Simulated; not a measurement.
# Vibrational modes of TiTe₂

A single layer of TiTe₂ with a hexagonal cell, 3.5 Å from its lowest to its highest nuclei, with a = 3.629 Å in the plane. Drawn are two of the zone-centre modes. The arrows give direction and relative size of each atom's displacement. Modes computed with LDA by linear response (a plane-wave cutoff of 420 eV and 18 × 18 × 1 k-points).

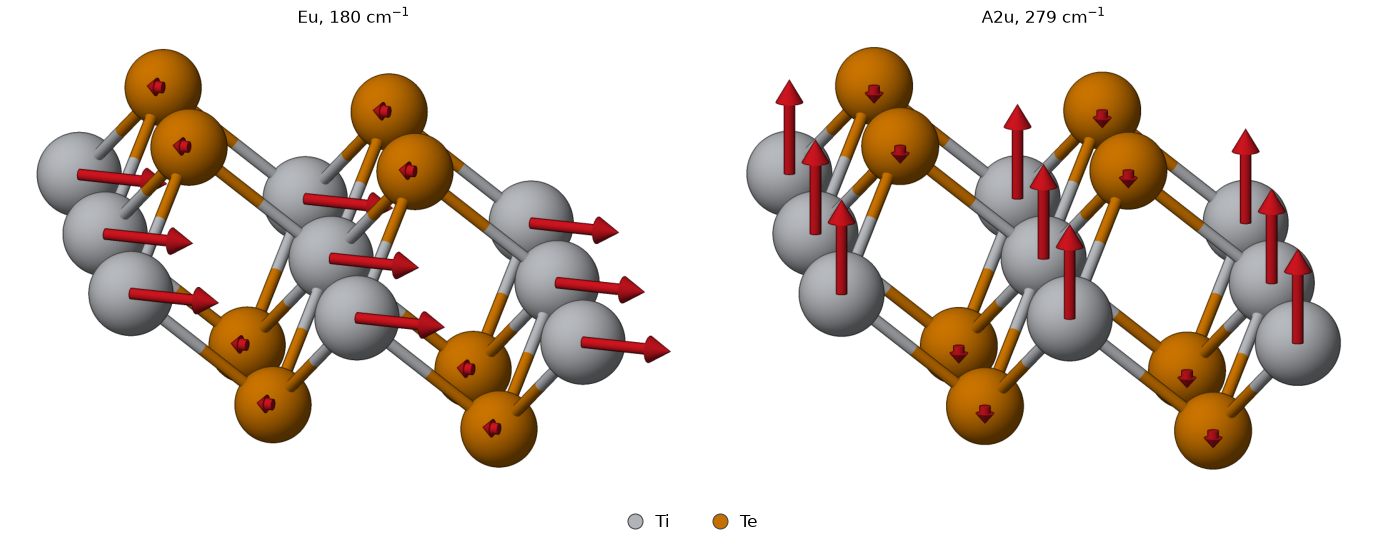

The Eu mode at 180 cm⁻¹ is twofold, so the motion can also point elsewhere; in it Ti has 84 % of the kinetic energy. The A2u mode at 279 cm⁻¹: Ti has 84 % of the kinetic energy.

Cost of the run (DFPT phonons, LDA, TiTe2, 3 atoms, k-mesh 18×18×1, cutoff 420 eV): 3.1 min of wall time on 4 threads of Arm Neoverse V2, shared host.
